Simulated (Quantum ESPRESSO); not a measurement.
# puckered SnS, 1 layer: a series in strain along the second axis, part 3 of 7

Aim: how the results for puckered SnS, 1 layer change with strain along the second axis.

Quantum ESPRESSO 7.5; plane-wave DFT, PBE, GBRV ultrasoft pseudopotentials.

So far. Step 2 (Relaxing cell and ions of the reference):  The last row is no step: it is a fresh SCF in the final cell with a new plane-wave basis, +23 meV from the row before, a sign that the cell is biased by the basis (Pulay stress). Step 3 (Relaxation with pw.x, -4 %): The relaxation lowers the energy by 3 meV an atom.

## Step 5: Potential by pp.x, -4 %

plot_num = 11 writes the bare and Hartree potential, from which vacuum levels or, in a crystal, the mean potential are read.

m0.pot.in reads:

```
&inputpp
  prefix = 'm0.scf'
  outdir = './out'
  filplot = 'm0.pot.dat'
  plot_num = 11
/
```

Command:

```sh
OMP_NUM_THREADS=1 mpirun -n 4 pp.x -in m0.pot.in > m0.pot.out
```

What it wrote:

```text
[banner, memory and clock lines left out]
Program POST-PROC v.7.5 starts

          URL

     ./out/m0.scf.save/

     IMPORTANT: XC functional enforced from input :
     Exchange-correlation= PBE
                           (   1   4   3   4   0   0   0)
     Any further DFT definition will be discarded
     Please, verify this is what you really want

     negative rho (up, down):  4.820E-05 0.000E+00

     Calling punch_plot, plot_num =  11
     Writing data to file  m0.pot.dat
     Message from routine chdens:
     namelist plot not found or invalid, exiting
```

It took 1.7 s on 4 MPI ranks of Intel Xeon Platinum 8259CL at 2.50GHz (Skylake/Cascade Lake), shared host; peak memory 0.11 GiB; 6.1 s of CPU time.

Numbers from this step:

| Item | Value |
| --- | --- |
| slope of the potential above | 1.81e-4 eV/Å |
| upper vacuum line continued to the top atoms, over the valence top | 4.374 eV |
| slope of the potential below | -1.23e-4 eV/Å |
| lower vacuum line continued to the bottom atoms, over the valence top | 4.374 eV |
| vacuum level at the upper face over the valence top of the mesh | 4.375 eV |
| vacuum level at the lower face over the valence top of the mesh | 4.375 eV |

Electrostatic potential energy of an electron; zero at the highest filled level of the SCF mesh. Table of potential energy, planar mean by z:

```
z (Å)  potential energy, planar mean (eV)
    0                                4.37
    2                                4.37
    4                                4.37
    6                                3.20
    8                               -9.35
   10                               -14.6
   12                                3.93
   14                                4.37
   16                                4.37
```

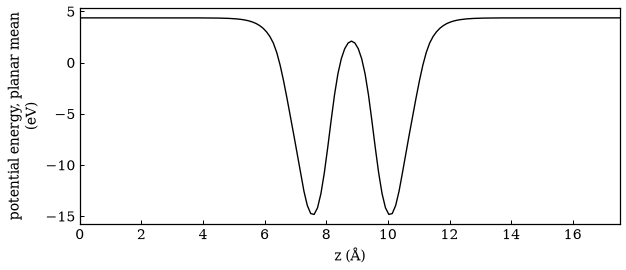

Potential energy, planar mean, plotted against z.

## Step 6: Bands along a path, -4 %

Bands along a path place the edges.

m0.bands.in reads:

```
&control
  prefix = 'm0.bands'
  outdir = './out'
  pseudo_dir = './pseudo'
  calculation = 'bands'
/
&system
  ibrav = 0
  nat = 4
  ntyp = 2
  ecutwfc = 40
  ecutrho = 200
  occupations = 'smearing'
  smearing = 'fd'
  degauss = 0.002
  nbnd = 26
/
&electrons
  conv_thr = 1e-07
  mixing_beta = 0.4
  electron_maxstep = 120
  mixing_mode = 'plain'
/
ATOMIC_SPECIES
  Sn  118.7100  sn_pbe_v1.4.uspp.F.UPF
  S   32.0600  s_pbe_v1.4.uspp.F.UPF
CELL_PARAMETERS angstrom
  4.20653114400000 0.00000000000000 0.00000000000000
  0.00000000000000 3.88487897664000 0.00000000000000
  0.00000000000000 0.00000000000000 17.63760000000000
ATOMIC_POSITIONS crystal
  Sn  0.030362402600 0.000000000000 0.414050538000
  S   0.469637597400 0.500000000000 0.439289096800
  S   0.969637597400 0.000000000000 0.560710903200
  Sn  0.530362402600 0.500000000000 0.585949462000
K_POINTS crystal_b
5
  0.0000000000 0.0000000000 0.0000000000 12
  0.5000000000 0.0000000000 0.0000000000 12
  0.5000000000 0.5000000000 0.0000000000 12
  0.0000000000 0.5000000000 0.0000000000 12
  0.0000000000 0.0000000000 0.0000000000 1
```

Command:

```sh
cp -r out/m0.scf.save out/m0.bands.save
cp out/m0.scf.xml out/m0.bands.xml
OMP_NUM_THREADS=1 mpirun -n 4 pw.x -nk 4 -in m0.bands.in > m0.bands.out
```

What it wrote:

```text
[banner, memory and clock lines left out]
Program PWSCF v.7.5 starts

          URL

     Atomic positions and unit cell read from directory:
     ./out/m0.bands.save/

     Message from routine setup:
     using ibrav=0 with symmetry is DISCOURAGED, use correct ibrav instead

     G-vector sticks info

     bravais-lattice index     =            0
     lattice parameter (alat)  =       7.9492  a.u.
     unit-cell volume          =    1945.0810 (a.u.)^3
     number of atoms/cell      =            4
     number of atomic types    =            2
     number of electrons       =        40.00
     number of Kohn-Sham states=           26
     kinetic-energy cutoff     =      40.0000  Ry
     charge density cutoff     =     200.0000  Ry
     Exchange-correlation=  SLA  PW   PBX  PBC
                           (   1   4   3   4   0   0   0)

     celldm(1)=   7.949192  celldm(2)=   0.000000  celldm(3)=   0.000000
     celldm(4)=   0.000000  celldm(5)=   0.000000  celldm(6)=   0.000000

     crystal axes: (cart. coord. in units of alat)
               a(1) = (   1.000000   0.000000   0.000000 )
               a(2) = (   0.000000   0.923535   0.000000 )
               a(3) = (   0.000000   0.000000   4.192908 )

     reciprocal axes: (cart. coord. in units 2 pi/alat)
               b(1) = (  1.000000  0.000000  0.000000 )
               b(2) = (  0.000000  1.082796  0.000000 )
               b(3) = (  0.000000  0.000000  0.238498 )

     PseudoPot. # 1 for Sn read from file:
     ./pseudo/sn_pbe_v1.4.uspp.F.UPF
     Pseudo is Ultrasoft + core correction, Zval = 14.0
     Generated by new atomic code, or converted to UPF format
     Using radial grid of  891 points,  6 beta functions with:
                l(1) =   0
                l(2) =   0
                l(3) =   1
                l(4) =   1
                l(5) =   2
                l(6) =   2
     Q(r) pseudized with  8 coefficients,  rinner =    1.350   1.350   1.350
                                                       1.350   1.350

     PseudoPot. # 2 for S  read from file:
     ./pseudo/s_pbe_v1.4.uspp.F.UPF
     Pseudo is Ultrasoft + core correction, Zval =  6.0
     Generated by new atomic code, or converted to UPF format
     Using radial grid of  907 points,  6 beta functions with:
                l(1) =   0
                l(2) =   0
                l(3) =   1
                l(4) =   1
                l(5) =   2
                l(6) =   2
     Q(r) pseudized with  8 coefficients,  rinner =    1.300   1.300   1.300
                                                       1.300   1.300

     atomic species   valence    mass     pseudopotential
     Sn               14.00   118.71000     Sn( 1.00)
     S                 6.00    32.06000     S ( 1.00)

      4 Sym. Ops. (no inversion) found ( 2 have fractional translation)

   Cartesian axes

     site n.     atom                  positions (alat units)
         1        Sn     tau(   1) = (   0.0303624   0.0000000   1.7360760  )
         2        S      tau(   2) = (   0.4696376   0.4617675   1.8418990  )
         3        S      tau(   3) = (   0.9696376   0.0000000   2.3510095  )
         4        Sn     tau(   4) = (   0.5303624   0.4617675   2.4568325  )

     number of k points=    49  Fermi-Dirac smearing, width (Ry)=  0.0020
                       cart. coord. in units 2pi/alat
        k(    1) = (   0.0000000   0.0000000   0.0000000), wk =   0.0408163
        k(    2) = (   0.0416667   0.0000000   0.0000000), wk =   0.0408163
        k(    3) = (   0.0833333   0.0000000   0.0000000), wk =   0.0408163
        k(    4) = (   0.1250000   0.0000000   0.0000000), wk =   0.0408163
        k(    5) = (   0.1666667   0.0000000   0.0000000), wk =   0.0408163
        k(    6) = (   0.2083333   0.0000000   0.0000000), wk =   0.0408163
        k(    7) = (   0.2500000   0.0000000   0.0000000), wk =   0.0408163
        k(    8) = (   0.2916667   0.0000000   0.0000000), wk =   0.0408163
        k(    9) = (   0.3333333   0.0000000   0.0000000), wk =   0.0408163
        k(   10) = (   0.3750000   0.0000000   0.0000000), wk =   0.0408163
        k(   11) = (   0.4166667   0.0000000   0.0000000), wk =   0.0408163
        k(   12) = (   0.4583333   0.0000000   0.0000000), wk =   0.0408163
        k(   13) = (   0.5000000   0.0000000   0.0000000), wk =   0.0408163
        k(   14) = (   0.5000000   0.0451165   0.0000000), wk =   0.0408163
        k(   15) = (   0.5000000   0.0902330   0.0000000), wk =   0.0408163
        k(   16) = (   0.5000000   0.1353495   0.0000000), wk =   0.0408163
        k(   17) = (   0.5000000   0.1804660   0.0000000), wk =   0.0408163
        k(   18) = (   0.5000000   0.2255825   0.0000000), wk =   0.0408163
        k(   19) = (   0.5000000   0.2706990   0.0000000), wk =   0.0408163
        k(   20) = (   0.5000000   0.3158155   0.0000000), wk =   0.0408163
        k(   21) = (   0.5000000   0.3609320   0.0000000), wk =   0.0408163
        k(   22) = (   0.5000000   0.4060485   0.0000000), wk =   0.0408163
        k(   23) = (   0.5000000   0.4511650   0.0000000), wk =   0.0408163
        k(   24) = (   0.5000000   0.4962815   0.0000000), wk =   0.0408163
        k(   25) = (   0.5000000   0.5413980   0.0000000), wk =   0.0408163
        k(   26) = (   0.4583333   0.5413980   0.0000000), wk =   0.0408163
        k(   27) = (   0.4166667   0.5413980   0.0000000), wk =   0.0408163
        k(   28) = (   0.3750000   0.5413980   0.0000000), wk =   0.0408163
        k(   29) = (   0.3333333   0.5413980   0.0000000), wk =   0.0408163
        k(   30) = (   0.2916667   0.5413980   0.0000000), wk =   0.0408163
        k(   31) = (   0.2500000   0.5413980   0.0000000), wk =   0.0408163
        k(   32) = (   0.2083333   0.5413980   0.0000000), wk =   0.0408163
        k(   33) = (   0.1666667   0.5413980   0.0000000), wk =   0.0408163
        k(   34) = (   0.1250000   0.5413980   0.0000000), wk =   0.0408163
        k(   35) = (   0.0833333   0.5413980   0.0000000), wk =   0.0408163
        k(   36) = (   0.0416667   0.5413980   0.0000000), wk =   0.0408163
        k(   37) = (   0.0000000   0.5413980   0.0000000), wk =   0.0408163
        k(   38) = (   0.0000000   0.4962815   0.0000000), wk =   0.0408163
        k(   39) = (   0.0000000   0.4511650   0.0000000), wk =   0.0408163
        k(   40) = (   0.0000000   0.4060485   0.0000000), wk =   0.0408163
        k(   41) = (   0.0000000   0.3609320   0.0000000), wk =   0.0408163
        k(   42) = (   0.0000000   0.3158155   0.0000000), wk =   0.0408163
        k(   43) = (   0.0000000   0.2706990   0.0000000), wk =   0.0408163
        k(   44) = (   0.0000000   0.2255825   0.0000000), wk =   0.0408163
[...]
4.6335   4.6335

          k = 0.5000 0.4963 0.0000 (  8300 PWs)   bands (ev):

   -21.2954 -21.2954 -21.2450 -21.2450 -21.2208 -21.2208 -21.2047 -21.2047
   -21.1848 -21.1848 -12.2369 -12.2369  -6.4097  -6.4097  -4.9768  -4.9768
    -3.6656  -3.6656  -1.9038  -1.9038   3.2297   3.2297   4.0584   4.0584
     4.5187   4.5187

          k = 0.5000 0.5414 0.0000 (  8280 PWs)   bands (ev):

   -21.2959 -21.2959 -21.2445 -21.2445 -21.2209 -21.2209 -21.2047 -21.2047
   -21.1846 -21.1846 -12.2266 -12.2266  -6.3839  -6.3839  -4.9903  -4.9903
    -3.7365  -3.7365  -1.8977  -1.8977   3.2657   3.2657   4.0745   4.0745
     4.4624   4.4624

          k = 0.4583 0.5414 0.0000 (  8266 PWs)   bands (ev):

   -21.2956 -21.2956 -21.2446 -21.2446 -21.2210 -21.2210 -21.2048 -21.2048
   -21.1846 -21.1846 -12.2329 -12.2329  -6.4102  -6.4102  -4.9655  -4.9655
    -3.6866  -3.6866  -1.9006  -1.9006   3.2379   3.2379   4.0252   4.0252
     4.5192   4.5192

          k = 0.4167 0.5414 0.0000 (  8278 PWs)   bands (ev):

   -21.2947 -21.2947 -21.2448 -21.2448 -21.2212 -21.2212 -21.2051 -21.2051
   -21.1845 -21.1845 -12.2512 -12.2512  -6.4835  -6.4835  -4.8902  -4.8902
    -3.5458  -3.5458  -1.9075  -1.9075   3.1495   3.1495   3.9356   3.9356
     4.6269   4.6269

          k = 0.3750 0.5414 0.0000 (  8278 PWs)   bands (ev):

   -21.2932 -21.2932 -21.2453 -21.2453 -21.2216 -21.2216 -21.2057 -21.2057
   -21.1844 -21.1844 -12.2800 -12.2800  -6.5898  -6.5898  -4.7638  -4.7638
    -3.3363  -3.3363  -1.9129  -1.9129   2.9968   2.9968   3.8475   3.8475
     4.7226   4.7226

          k = 0.3333 0.5414 0.0000 (  8318 PWs)   bands (ev):

   -21.2912 -21.2912 -21.2459 -21.2459 -21.2221 -21.2221 -21.2063 -21.2063
   -21.1843 -21.1843 -12.3168 -12.3168  -6.7137  -6.7137  -4.5883  -4.5883
    -3.0868  -3.0868  -1.9051  -1.9051   2.7864   2.7864   3.7488   3.7488
     4.7809   4.7809

          k = 0.2917 0.5414 0.0000 (  8326 PWs)   bands (ev):

   -21.2889 -21.2889 -21.2467 -21.2467 -21.2228 -21.2228 -21.2070 -21.2070
   -21.1841 -21.1841 -12.3587 -12.3587  -6.8418  -6.8418  -4.3686  -4.3686
    -2.8350  -2.8350  -1.8610  -1.8610   2.5289   2.5289   3.6205   3.6205
     4.7840   4.7840

          k = 0.2500 0.5414 0.0000 (  8318 PWs)   bands (ev):

   -21.2864 -21.2864 -21.2477 -21.2477 -21.2234 -21.2234 -21.2076 -21.2076
   -21.1839 -21.1839 -12.4026 -12.4026  -6.9647  -6.9647  -4.1121  -4.1121
    -2.6300  -2.6300  -1.7443  -1.7443   2.2348   2.2348   3.4641   3.4641
     4.6996   4.6996

          k = 0.2083 0.5414 0.0000 (  8298 PWs)   bands (ev):

   -21.2838 -21.2838 -21.2488 -21.2488 -21.2241 -21.2241 -21.2081 -21.2081
   -21.1837 -21.1837 -12.4455 -12.4455  -7.0758  -7.0758  -3.8288  -3.8288
    -2.5054  -2.5054  -1.5363  -1.5363   1.9219   1.9219   3.2950   3.2950
     4.4960   4.4960

          k = 0.1667 0.5414 0.0000 (  8304 PWs)   bands (ev):

   -21.2814 -21.2814 -21.2498 -21.2498 -21.2247 -21.2247 -21.2086 -21.2086
   -21.1836 -21.1836 -12.4845 -12.4845  -7.1709  -7.1709  -3.5335  -3.5335
    -2.4405  -2.4405  -1.2792  -1.2792   1.6242   1.6242   3.1232   3.1232
     4.1927   4.1927

          k = 0.1250 0.5414 0.0000 (  8298 PWs)   bands (ev):

   -21.2794 -21.2794 -21.2508 -21.2508 -21.2253 -21.2253 -21.2089 -21.2089
   -21.1834 -21.1834 -12.5173 -12.5173  -7.2471  -7.2471  -3.2505  -3.2505
    -2.3927  -2.3927  -1.0492  -1.0492   1.3966   1.3966   2.9412   2.9412
     3.8593   3.8593

          k = 0.0833 0.5414 0.0000 (  8278 PWs)   bands (ev):

   -21.2778 -21.2778 -21.2517 -21.2517 -21.2257 -21.2257 -21.2091 -21.2091
   -21.1833 -21.1833 -12.5421 -12.5421  -7.3027  -7.3027  -3.0192  -3.0192
    -2.3275  -2.3275  -0.9180  -0.9180   1.3024   1.3024   2.7276   2.7276
     3.5802   3.5802

          k = 0.0417 0.5414 0.0000 (  8288 PWs)   bands (ev):

   -21.2767 -21.2767 -21.2522 -21.2522 -21.2259 -21.2259 -21.2092 -21.2092
   -21.1832 -21.1832 -12.5576 -12.5576  -7.3364  -7.3364  -2.8803  -2.8803
    -2.2408  -2.2408  -0.8987  -0.8987   1.3470   1.3470   2.4986   2.4986
     3.4139   3.4139

          k = 0.0000 0.5414 0.0000 (  8278 PWs)   bands (ev):

   -21.2764 -21.2764 -21.2524 -21.2524 -21.2260 -21.2260 -21.2093 -21.2093
   -21.1832 -21.1832 -12.5628 -12.5628  -7.3477  -7.3477  -2.8378  -2.8378
    -2.1943  -2.1943  -0.9123  -0.9123   1.4027   1.4027   2.3829   2.3829
     3.3619   3.3619

          k = 0.0000 0.4963 0.0000 (  8296 PWs)   bands (ev):

   -21.2762 -21.2760 -21.2532 -21.2524 -21.2278 -21.2242 -21.2099 -21.2086
   -21.1842 -21.1825 -12.7064 -12.4347  -7.4753  -7.1679  -2.9759  -2.7684
    -2.3058  -2.0854  -1.0599  -0.7351   1.1602   1.7104   2.2827   2.5454
     3.0731   3.6650

          k = 0.0000 0.4512 0.0000 (  8272 PWs)   bands (ev):

   -21.2754 -21.2751 -21.2548 -21.2533 -21.2296 -21.2224 -21.2103 -21.2078
   -21.1856 -21.1822 -12.8588 -12.3281  -7.5465  -6.9419  -3.1467  -2.7982
    -2.4066  -2.0001  -1.1282  -0.5969   1.0330   2.0484   2.2673   2.6176
     2.9635   3.9340

          k = 0.0000 0.4060 0.0000 (  8285 PWs)   bands (ev):

   -21.2741 -21.2738 -21.2572 -21.2550 -21.2313 -21.2207 -21.2105 -21.2068
   -21.1871 -21.1821 -13.0136 -12.2467  -7.5603  -6.6773  -3.3278  -2.9056
    -2.5163  -1.9507  -1.1013  -0.5665   1.0772   2.2835   2.3428   2.5320
     3.2137   4.1027

          k = 0.0000 0.3609 0.0000 (  8279 PWs)   bands (ev):

   -21.2723 -21.2722 -21.2600 -21.2575 -21.2331 -21.2192 -21.2105 -21.2056
   -21.1888 -21.1823 -13.1649 -12.1919  -7.5201  -6.3819  -3.5062  -3.0447
    -2.6471  -1.9395  -1.0031  -0.6542   1.2943   2.0968   2.5059   2.8406
     3.5702   4.1140

          k = 0.0000 0.3158 0.0000 (  8301 PWs)   bands (ev):

   -21.2711 -21.2703 -21.2625 -21.2606 -21.2348 -21.2180 -21.2102 -21.2041
   -21.1906 -21.1825 -13.3079 -12.1617  -7.4337  -6.0642  -3.6741  -3.1886
    -2.7846  -1.9613  -0.8695  -0.8128   1.6288   1.8675   2.7442   3.1984
     3.9724   4.0123

          k = 0.0000 0.2707 0.0000 (  8279 PWs)   bands (ev):

   -21.2721 -21.2683 -21.2640 -21.2633 -21.2365 -21.2172 -21.2098 -21.2023
   -21.1922 -21.1828 -13.4385 -12.1515  -7.3133  -5.7339  -3.8263  -3.3254
    -2.9111  -2.0061  -0.9998  -0.7278   1.6576   2.0287   3.0371   3.5239
     3.8785   4.3977

          k = 0.0000 0.2256 0.0000 (  8301 PWs)   bands (ev):

   -21.2751 -21.2685 -21.2653 -21.2619 -21.2381 -21.2166 -21.2091 -21.2004
   -21.1937 -21.1830 -13.5535 -12.1556  -7.1737  -5.4020  -3.9592  -3.4487
    -3.0154  -2.0629  -1.1929  -0.5949   1.4741   2.4586   3.3461   3.7614
     3.7715   4.8204

          k = 0.0000 0.1805 0.0000 (  8279 PWs)   bands (ev):

   -21.2788 -21.2718 -21.2635 -21.2599 -21.2395 -21.2163 -21.2084 -21.1986
   -21.1950 -21.1833 -13.6506 -12.1681  -7.0311  -5.0822  -4.0700  -3.5548
    -3.0927  -2.1214  -1.3806  -0.4804   1.3197   2.8803   3.5278   3.8360
     3.8399   4.7709

          k = 0.0000 0.1353 0.0000 (  8267 PWs)   bands (ev):

   -21.2821 -21.2749 -21.2618 -21.2580 -21.2408 -21.2162 -21.2078 -21.1969
   -21.1960 -21.1834 -13.7279 -12.1834  -6.9013  -4.7925  -4.1564  -3.6406
    -3.1433  -2.1736  -1.5541  -0.3893   1.1963   3.1890   3.6045   3.7529
     4.0962   4.6544

          k = 0.0000 0.0902 0.0000 (  8287 PWs)   bands (ev):

   -21.2848 -21.2773 -21.2604 -21.2564 -21.2418 -21.2161 -21.2072 -21.1967
   -21.1956 -21.1836 -13.7840 -12.1975  -6.7980  -4.5573  -4.2149  -3.7037
    -3.1716  -2.2134  -1.7012  -0.3240   1.1058   3.2498   3.5984   3.8644
     4.3085   4.5735

          k = 0.0000 0.0451 0.0000 (  8295 PWs)   bands (ev):

   -21.2865 -21.2789 -21.2596 -21.2553 -21.2425 -21.2161 -21.2069 -21.1972
   -21.1948 -21.1836 -13.8180 -12.2071  -6.7317  -4.4103  -4.2383  -3.7423
    -3.1843  -2.2375  -1.8040  -0.2850   1.0503   3.2328   3.4733   4.1090
     4.4124   4.5258

          k = 0.0000 0.0000 0.0000 (  8285 PWs)   bands (ev):

   -21.2871 -21.2794 -21.2593 -21.2549 -21.2427 -21.2161 -21.2067 -21.1973
   -21.1945 -21.1837 -13.8293 -12.2105  -6.7089  -4.3689  -4.2348  -3.7553
    -3.1878  -2.2453  -1.8417  -0.2720   1.0316   3.2232   3.4269   4.1936
     4.4504   4.5101

     XML data file, pseudopotentials, collected wavefunctions

                                        0.00s GPU  (     852 calls)
```

It took 51 s on 4 MPI ranks; peak memory 0.44 GiB.

Numbers from this step:

```
valence top, on the run's zero : -0.1621 eV
```

Band numbers count within the set of bands kept for display. The electronic bands at the labelled points (eV, zero at the highest filled level of the SCF mesh; v1 is the highest filled band, c1 the lowest empty one):

```
point     v4     v3     v2     v1    c1    c2    c3    c4
    Γ  -3.03  -2.08  -1.68  -0.11  1.19  3.39  3.59  4.36
    X  -1.78  -1.78  -0.42  -0.42  2.18  2.18  3.15  3.15
    S  -3.57  -3.57  -1.74  -1.74  3.43  3.43  4.24  4.24
    Y  -2.03  -2.03  -0.75  -0.75  1.56  1.56  2.54  2.54
    Γ  -3.03  -2.08  -1.68  -0.11  1.19  3.39  3.59  4.36
```

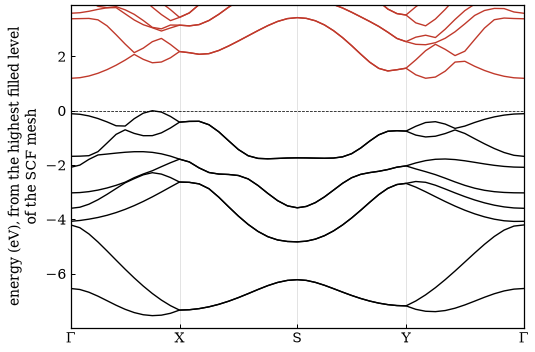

Electronic bands along the path; lines of filled and empty bands in two colours.

Along this path the valence top lies near X and the conduction bottom at Γ.

[end of part 3 of 7]

[Logs are printed without paths, hosts, clocks, repeated set-up lines and the standing remarks that a program may print on its own settings, such as how far it seeks lower states.]

[Hosts, paths, dates, database ids (printed as entryN), source tags and the programs' standing remarks are cut or masked in the printed files.]

[Maps of the electrostatic potential energy from the unnamed code leave out the sawtooth potential of an applied field or a dipole correction, so their vacuum need not be flat; planar profiles and work functions include it.]
